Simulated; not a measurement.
# NaHgF3 (built on the sites of a database entry of KHgF3): following an unstable mode, part 3 of 3

Wanted: the energy along a soft mode of NaHgF3 (built on the sites of a database entry of KHgF3) and the structure at the end.

DFT PBEsol, scalar-relativistic, plane waves, norm-conserving pseudopotentials.

So far. Step 5 (Energy along the mode, all amplitudes (two of the runs …): The lowest of the steps tried is the last one, at 0.6 Å, 63.0 meV/atom below the parent; the bottom of the well need not coincide with a step. Step 7 (The new phase in its own primitive cell): The largest force component left is 0.94 meV/Å and the pressure is -0.002 GPa, within the tolerances set. The cell now holds 17.95 Å³/atom. The relaxed cell has a = 4.446, c = 4.541 Å (conventional setting).

The structure was built from a prototype and need not be the compound's stable phase.

### Step 8. Modes of the new phase, k-mesh 6×6×6, occupations fixed

A relaxed structure may still be a saddle point, so its zone-centre modes are computed. The response to a homogeneous field gives the Born charges and the dielectric tensor.

Contents of input.yaml:

```yaml
crystal:
  lattice:
    - [4.4461214028, 0.0, 0.0]
    - [0.0, 4.4461214028, 0.0]
    - [0.0, 0.0, 4.5408483738]
  atoms:
    - { symbol: Na, position: [0.5, 0.5, 0.7966646516] }
    - { symbol: Hg, position: [0.0, 0.0, 0.4981430869] }
    - { symbol: F, position: [0.5, 0.0, 0.6171989223] }
    - { symbol: F, position: [0.0, 0.0, 0.021361244] }
    - { symbol: F, position: [0.0, 0.5, 0.6171989223] }
kpoints:
  mp_grid: { grid: [6, 6, 6] }
hamiltonian:
  xc: pbesol
  pseudopotentials: { kind: nc }
scf:
  occupations: { method: fixed }
output:
  eigenvalues: true
phonons:
  method: dfpt
  dielectric: true
  rigid_motions: translations
```

Started as:

```console
dft run input.yaml --threads 4 --pin off --max-ram 14336MiB --backend cpu --events-out ev --progress --plain --runs-dir out
```

Numbers of over 12 decimals in the logs are rounded to 6 here.

What it wrote:

```text
[...]
Crystal: 5 atoms, lattice volume = 89.763 Å³
Basis set: ecut = 1197.300995 eV, 8433 PW (Γ), exchange–correlation on 108×108×108 points (8 copies of the dense FFT grid, shifted against one another)
Bands: 30, of which v1, the nominal top of the filled ones, is band 25 counted from 1 (24 counted from 0)
Symmetry: 8 space group operations
k-points: 112 of 216 (irreducible under 1 space group operation, time reversal used)
[...]
SCF iter   1: F=—  HF=-7788.941420 eV  |F-HF|=—  |Δ(HF+E_count)|=         —  Δρ=1.86e-1  dr2=2.55e1  ethr=3.10e-3  ⟨swp⟩=5.0  Hψ=15512  notcnv=0  defer=337
[...]
SCF iter  14: F=-7780.796194 eV  HF=-7780.796194 eV  |F-HF|=3.00e-11  |Δ(HF+E_count)|=  4.44e-10  Δρ=2.95e-7  dr2=5.39e-11  ethr=1.00e-12  ⟨swp⟩=16.8  Hψ=27449  notcnv=0
SCF 1 converged in 14 iterations: F = -7780.796194 eV  dr2 = 5.39e-11
[...]
── the response to a field inside a basis, on 6×6×6 k-points: an SCF that follows is theirs, and a resumed run solves both again ──
Bands: 26, of which v1, the nominal top of the filled ones, is band 25 counted from 1 (24 counted from 0)
k-points: 18 of 216 (time reversal used)
[...]
Eigensolver: Dense (18 Hₖ)
SCF iter   1: F=—  HF=-7780.772122 eV  |F-HF|=—  |Δ(HF+E_count)|=         —  Δρ=2.31e-4  dr2=3.95e-6  ethr=1.00e-1
[...]
SCF iter   3: F=-7780.772136 eV  HF=-7780.772136 eV  |F-HF|=4.26e-8  |Δ(HF+E_count)|=   3.95e-6  Δρ=1.43e-5  dr2=8.20e-8  ethr=2.28e-9
SCF 1 converged in 3 iterations: F = -7780.772136 eV  dr2 = 8.20e-8
[...]
SCF converged after 14 iterations
Free energy (F): -7780.796194 eV
[...]
Internal energy: -7780.796194 eV  (E = F + TS)
E sigma→0 (E₀):  -7780.796194 eV
Fermi energy:    2.979348 eV
[...]
--- Band table (eV; the first three rows and the last of 112) ---
  k-point 0: bands = [... 21 lower, 1.1353, 1.1758, 1.3993, 1.3993, 3.8295, 9.3172, 13.3474, 13.3474, ... 1 higher]
  k-point 1: bands = [... 21 lower, 1.1677, 1.3926, 1.4450, 1.4450, 4.3659, 9.3709, 12.6426, 13.3589, ... 1 higher]
  k-point 2: bands = [... 21 lower, 1.1516, 1.5411, 1.5411, 1.7007, 5.6024, 9.2019, 12.1549, 13.3908, ... 1 higher]
  k-point 111: bands = [... 21 lower, 1.5837, 1.5837, 2.7033, 2.9793, 8.2901, 10.3689, 10.8088, 10.8088, ... 1 higher]
[...]
k mesh reduced under 1 symmetry operation, with k and −k counted as one. Each operation leaves every solved perturbation unchanged. A smaller set is not considered because the run solves the response to a homogeneous field
  ASR residual: 2.059e-2 → 0.000e0 eV/Å²; symmetrization residual: 4.923e-5 eV/Å²
  ASR residual per site (eV/Å²): 2.06e-2 6.54e-4 2.27e-4 1.17e-3 2.27e-4
[...]
ε∞ (high-frequency dielectric tensor):
        2.732549     0.000000    -0.000000
        0.000000     2.732549     0.000000
       -0.000000     0.000000     3.020827
  softest optical mode at Γ: -40.87 cm⁻¹; the repairs (sum rule, projections) moved no ω² at Γ by more than (15.94 cm⁻¹)²
  Born effective charges Z* (e; rows j = field, columns β = displacement):
    site 0:
         1.16325    0.00000   -0.00000
         0.00000    1.16325    0.00000
        -0.00000    0.00000    0.95355
    site 1:
         2.47632    0.00000    0.00000
         0.00000    2.47632    0.00000
        -0.00000    0.00000    2.73425
    site 2:
        -2.09367    0.00000   -0.00000
         0.00000   -0.82021    0.00000
        -0.00000    0.00000   -0.75917
    site 3:
        -0.72569    0.00000   -0.00000
         0.00000   -0.72569    0.00000
         0.00000    0.00000   -2.16945
    site 4:
        -0.82021    0.00000    0.00000
         0.00000   -2.09367    0.00000
         0.00000    0.00000   -0.75917
  Z* charge neutrality: 1.841e-3 e pre-enforcement
  solved inside a basis spanned on kpoints, on 6×6×6 k-points, its susceptibility summed on 8×8×8: ε∞ is read to err by 8.1e-3, Z* by 2.3e-2 e (field_mesh: kpoints solves on kpoints); Z* is corrected for what the basis lacks
  optical modes at Γ without the LO–TO term, one row a degenerate level:
      ω (cm⁻¹)  modes    IR ((D/Å)²/amu)
        -40.87      2             2.1748
        108.31      1             0.0271
        114.67      2             1.1538
        122.64      1             0.0000
        156.31      1             3.7834
        178.25      2             4.8552
        357.10      2             9.5015
        385.10      1             5.0769
  optical modes at Γ + LO–TO along q̂ = [1.0000, 0.0000, 0.0000]:
      ω (cm⁻¹)  modes    IR ((D/Å)²/amu)
        -40.87      1             1.0874
         46.02      1             0.1583
        108.31      1             0.0271
        114.67      1             0.5769
        122.64      1             0.0000
        124.57      1             0.1140
        156.31      1             3.7834
        178.25      1             2.4276
        222.05      1             1.3873
        357.10      1             4.7508
        385.10      1             5.0769
        425.11      1             7.1832
  optical modes at Γ + LO–TO along q̂ = [0.0000, 1.0000, 0.0000]:
      ω (cm⁻¹)  modes    IR ((D/Å)²/amu)
        -40.87      1             1.0874
         46.02      1             0.1583
[...]
222.05      1             1.3873
        357.10      1             4.7508
        385.10      1             5.0769
        425.11      1             7.1832
  optical modes at Γ + LO–TO along q̂ = [0.0000, 0.0000, 1.0000]:
      ω (cm⁻¹)  modes    IR ((D/Å)²/amu)
        -40.87      2             2.1748
        108.58      1             0.0020
        114.67      2             1.1538
        122.64      1             0.0000
        178.25      2             4.8552
        214.33      1             1.8601
        357.10      2             9.5015
        443.44      1             7.0253
```

Elapsed: 6.5 min, on 4 threads of Intel Xeon Platinum 8488C (Sapphire Rapids), shared host; peak memory 4.8 GiB; 25 min of CPU time.

Numbers from this step:

```
sum-rule residual before enforcement                    : 0.02059 eV/Å²
miss of the charge sum rule                             : 0.001841 e
estimated error of the dielectric tensor                : 0.008123
estimated error of the Born charges                     : 0.02295 e
point group                                             : 4mm
highest optical mode at the zone centre (no LO-TO term) : 385.1 cm⁻¹
lowest optical zone-centre mode                         : -40.87 cm⁻¹
mean high-frequency dielectric constant                 : 2.829
largest Born charge (third of the trace)                : 2.562 e
top of the zone-centre spectrum with the field          : 443.4 cm⁻¹
```

Without the LO-TO term. Patterns of degenerate modes are one choice out of their space. Modes at Γ, with each element's share of the kinetic energy (negative means imaginary):

| mode | frequency (cm⁻¹) | symmetry | Na % | Hg % | F % |
| --- | --- | --- | --- | --- | --- |
| 1 | -40.9 | E | 19 | 0 | 81 |
| 2 | -40.9 | E | 19 | 0 | 81 |
| 3 | 0.0 | acoustic | 8 | 71 | 20 |
| 4 | 0.0 | acoustic | 8 | 71 | 20 |
| 5 | 0.0 | acoustic | 8 | 71 | 20 |
| 6 | 108.3 | A1 | 72 | 17 | 11 |
| 7 | 114.7 | E | 25 | 24 | 51 |
| 8 | 114.7 | E | 25 | 24 | 51 |
| 9 | 122.6 | B1 | 0 | 0 | 100 |
| 10 | 156.3 | A1 | 19 | 7 | 74 |
| 11 | 178.2 | E | 48 | 0 | 52 |
| 12 | 178.2 | E | 48 | 0 | 52 |
| 13 | 357.1 | E | 0 | 5 | 95 |
| 14 | 357.1 | E | 0 | 5 | 95 |
| 15 | 385.1 | A1 | 0 | 5 | 95 |

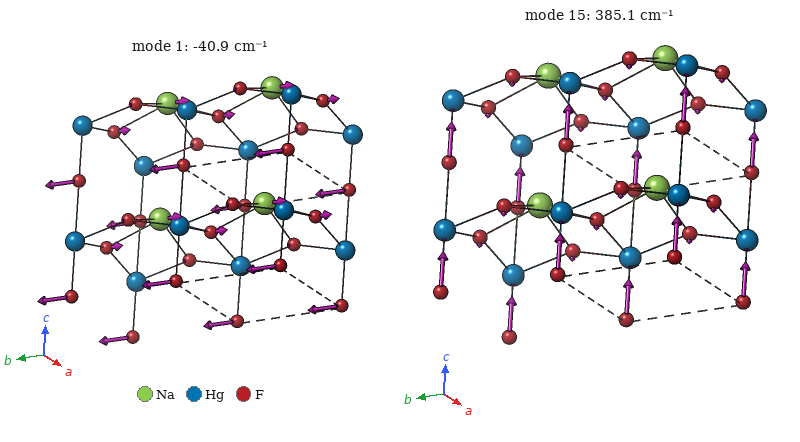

Displacement patterns of modes 1 and 15 at Γ; arrows are exaggerated. 1×2×2 cells are drawn. Some periodic images of atoms are drawn too.

Optical modes at the zone centre, without and with the macroscopic field of the longitudinal modes; each column is sorted by frequency, so a row need not hold one and the same mode. Modes with and without the field, by row:

| rank among optical modes | no field (cm⁻¹) | q along (1, 0, 0) (cm⁻¹) | q along (0, 0, 1) (cm⁻¹) |
| --- | --- | --- | --- |
| 1 | -40.9 | -40.9 | -40.9 |
| 2 | -40.9 | 46 | -40.9 |
| 3 | 108.3 | 108.3 | 108.6 |
| 4 | 114.7 | 114.7 | 114.7 |
| 5 | 114.7 | 122.6 | 114.7 |
| 6 | 122.6 | 124.6 | 122.6 |
| 7 | 156.3 | 156.3 | 178.2 |
| 8 | 178.2 | 178.2 | 178.2 |
| 9 | 178.2 | 222.1 | 214.3 |
| 10 | 357.1 | 357.1 | 357.1 |
| 11 | 357.1 | 385.1 | 357.1 |
| 12 | 385.1 | 425.1 | 443.4 |

Born charge (rows field, columns displacement) (e), principal values of the symmetric part by kind of site:

| atom | atoms with these values | low | middle | high | mean |
| --- | --- | --- | --- | --- | --- |
| Na1 | 1 | 0.95 | 1.16 | 1.16 | 1.09 |
| Hg2 | 1 | 2.48 | 2.48 | 2.73 | 2.56 |
| F3 | 2 | -2.09 | -0.82 | -0.76 | -1.22 |
| F4 | 1 | -2.17 | -0.73 | -0.73 | -1.21 |

In full for Hg2:

```
2.48 0.00 0.00
0.00 2.48 0.00
0.00 0.00 2.73
```

High-frequency dielectric tensor:

```
2.73 0.00 0.00
0.00 2.73 0.00
0.00 0.00 3.02
```

Transverse modes; imaginary modes are left out. Lines of the infrared spectrum (strongest = 100):

| position (cm⁻¹) | label | relative intensity |
| --- | --- | --- |
| 108 | A1 | 0.3 |
| 115 | E | 12 |
| 123 | B1 | 0.0 |
| 156 | A1 | 40 |
| 178 | E | 51 |
| 357 | E | 100 |
| 385 | A1 | 53 |

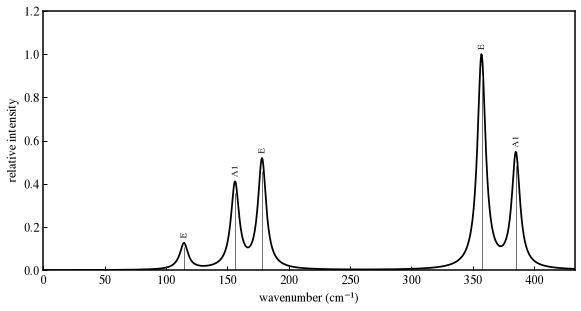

The infrared spectrum, broadened with Lorentzians of width 8 cm⁻¹; bars mark the lines.

Before it was imposed, the acoustic sum rule was missed by 0.021 eV/Å² and the charge sum rule by 0.0018 e. Small misses are needed for a sound result but don't prove that mesh and cutoff are converged. The lowest optical mode is imaginary, 40.9i cm⁻¹, so the energy falls along it.

### Step 9. Results

```json
{
  "unstable mode of the parent": "q = (0, 0, 0), 131i cm⁻¹",
  "depth at the lowest point sampled": "63.0 meV/atom",
  "largest atomic shift at that point": "0.6 Å",
  "space group reached (within 0.01 Å)": "P4mm",
  "energy gained over the parent (first relaxation, on the mesh of the frozen mode)": "84.0 meV/atom",
  "volume per atom, phase reached": "18.0 Å³",
  "gap on the k-mesh, phase reached": "0.850 eV",
  "lowest optical zone-centre mode, phase reached": "-40.9 cm⁻¹",
  "highest optical mode at the zone centre (no LO-TO term), phase reached": "385 cm⁻¹"
}
```

Along this mode the structure falls into P4mm, 84.0 meV/atom below the parent. At the parent's cell the well is 63.03 meV/atom deep on the steps tried, with its lowest point at a shift of 0.6 Å. That is the last step tried, so the steps alone don't bracket the bottom of the well. Relaxing atoms and cell changes the gain by +21.00 meV/atom against the lowest step (energies at zero smearing). The new phase still has an imaginary mode at the zone centre of its cell, so it is a saddle point on the way to a lower structure. Of the 2 patterns followed to their end from this parent, this one reaches the lowest energy. Each path keeps the symmetry of its pattern, so a lower phase may lie along a pattern not tried. The relaxed cell left the space group of the starting entry, even within 0.1 Å, so it may not be the phase that the entry, or a measurement on it, describes. Spin-orbit coupling is left out, which can matter for the heavy elements here. The starting cell was built on a prototype and not taken from a measurement, so the phase need not exist.

[Logs are printed without paths, hosts, clocks, repeated set-up lines and the standing remarks that a program may print on its own settings, such as how far it seeks lower states.]

[Hosts, paths, dates, database ids (printed as entryN), source tags and the programs' standing remarks are cut or masked in the printed files.]
